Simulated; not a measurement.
# Structure of KH

KH, cubic, space group F4̄3m (No. 216), with a = 6.124 Å. Cell and atoms were relaxed with PBEsol.

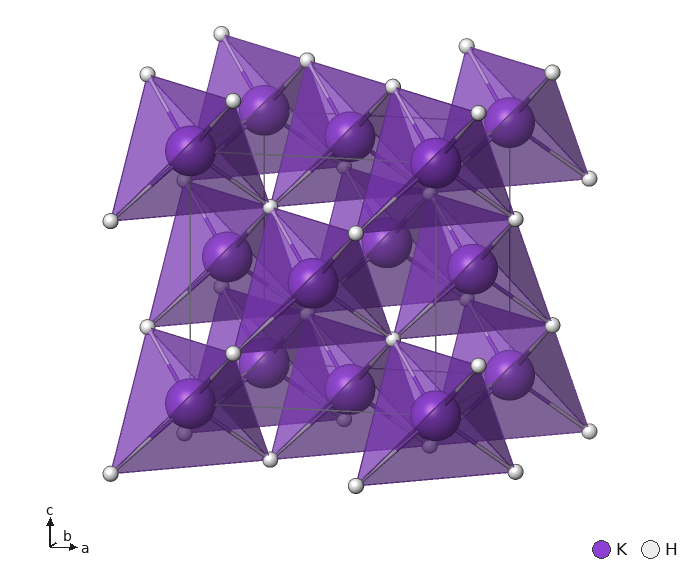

The K atoms sit inside the shaded polyhedra. The frame is the conventional cell. Atoms beyond the cell are drawn where they complete the neighbours of those inside.

Around each K lie four H, at the corners of a regular tetrahedron, 2.65 Å away. The KH₄ tetrahedra share corners with one another. Each H is bound to four K. Taken together, the bonds run through the whole crystal in three dimensions.

The conventional cell holds 4 formula units in 229.7 Å³, which makes a density of 1.16 g/cm³. The structure was constructed for the calculation and doesn't come from an experiment.

Cost of the run (cell relaxation, PBEsol, KH, 2 atoms, k-mesh 6×6×6, cutoff 420 eV): 1.5 s of wall time on 4 threads of Intel Xeon Platinum 8488C (Sapphire Rapids), shared host.
